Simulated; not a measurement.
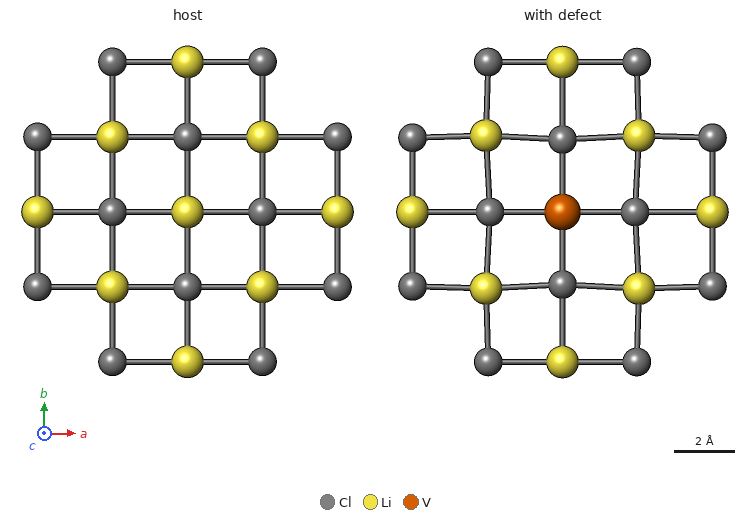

Left: perfect LiCl. Right: the same region with one point defect, after relaxing the atoms in a supercell of 64 sites. Style: ball-and-stick. Shown: the atoms within 6.0 Å of one point, in a slice 4.2 Å thick across the line of sight, along the c axis.

Theory: DFT, PBEsol, PAW, plane waves. (plane-wave cutoff 420 eV; k-point mesh 1 × 1 × 1; mesh shifted by (0.25, 0.25, 0.25); collinear spin) Fermi-Dirac smearing of 0.01 eV. A uniform background neutralises the charged cell. The axes drawn are those of the host's conventional cell.

Question: What kind of defect was made?

Answer: A lithium atom is replaced by vanadium.

The charge state of the cell is +1.

Question: How does the lattice respond?

Answer: In the host the Li atom has 6 Cl at 2.53 Å; the V atom ends with 6 Cl at 2.45 Å. Of the host's atoms, a chlorine atom moves furthest from its site, by 0.08 Å. The cell's net moment is 3.00 μB.

Limits of the set-up: the cell is charged, on a uniform background, and energies carry no finite-size correction.

A run of the PBEsol relaxation behind this (64 atoms in its input) took 4.4 s of wall time on one NVIDIA GB200 GPU, with 8 threads of Arm Neoverse V2. The machine was shared, and the program was a development build.
